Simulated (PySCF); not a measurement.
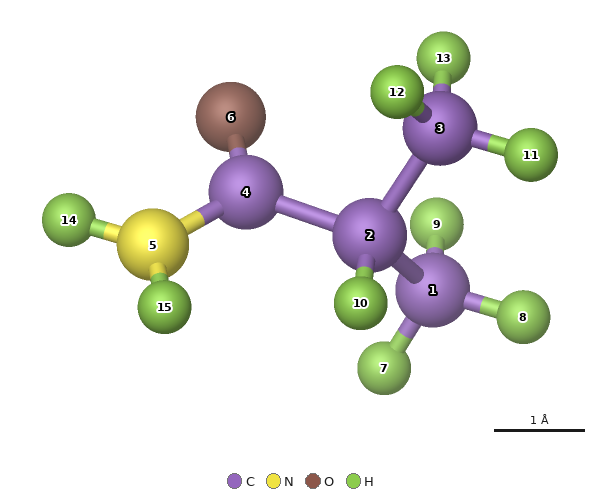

The structure (ball-and-stick view, seen at a tilt; atoms are numbered from 1 in the order of the input). Bond lengths as drawn: C–C 1.53 Å, C–H 1.09 Å, C–N 1.35 Å, C–O 1.21 Å and H–N 1.00 to 1.01 Å.

**C4H9NO: single-point calculation**

System: C4H9NO (isobutyramide), SMILES CC(C)C(N)=O.
Method: M06-L/6-31G*, RKS (PySCF 2.14.0).

The geometry comes from this level: GFN2-xTB.

### Input (calc.py)
```python
# isobutyramide
from pyscf import gto, dft

molecule = gto.M(
    atom='''
C       -0.886030      -1.359860      -0.011830
C        0.164050      -0.271770      -0.236090
C       -0.080030       0.455430      -1.558170
C        0.062840       0.739960       0.900790
N        1.184750       0.872160       1.648920
O       -0.936460       1.381950       1.129010
H       -0.689360      -1.899860       0.912070
H       -0.881380      -2.067860      -0.837440
H       -1.870710      -0.904930       0.057920
H        1.161580      -0.723050      -0.245540
H       -0.084130      -0.251210      -2.384680
H        0.694490       1.198310      -1.737710
H       -1.041160       0.961720      -1.521470
H        1.182170       1.524060       2.415780
H        2.019390       0.344950       1.468440
''',
    basis='6-31g*',
    verbose=3,
    max_memory=1860,
    charge=0,
)

myscf = dft.RKS(molecule)
myscf.xc = 'm06-l'
myscf.conv_tol = 1e-10
myscf.grids.level = 5
myscf.kernel()
if not myscf.converged:
    myscf = myscf.newton().run(myscf.mo_coeff, myscf.mo_occ)

e_tot = myscf.e_tot
print(f'total energy: {e_tot:.8f} hartree')
```

Run as:
```bash
OMP_NUM_THREADS=1 python calc.py
```

### What the program printed
```
converged SCF energy = -287.796551950626
total energy: -287.79655195 hartree
```

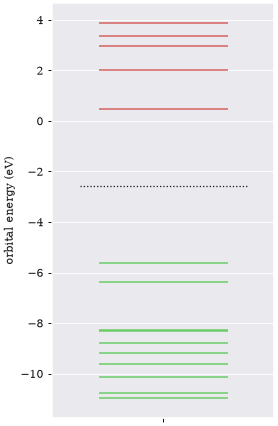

Orbital energies near the frontier; the dotted line parts filled from empty levels, and levels within 0.02 eV of each other stand side by side. Highest filled −5.61 eV, lowest empty 0.48 eV, 6.09 eV apart.

### Results in brief

```tsv
quantity	value
outcome	converged
total energy	−287.796552 hartree
basis functions	102
HOMO	−5.61 eV
LUMO	0.48 eV
dipole moment	3.49 D
hardware	1 thread of Intel Xeon @ 2.70GHz, 189 GiB of memory available, shared host
wall time	59 s
peak memory	0.59 GiB
```
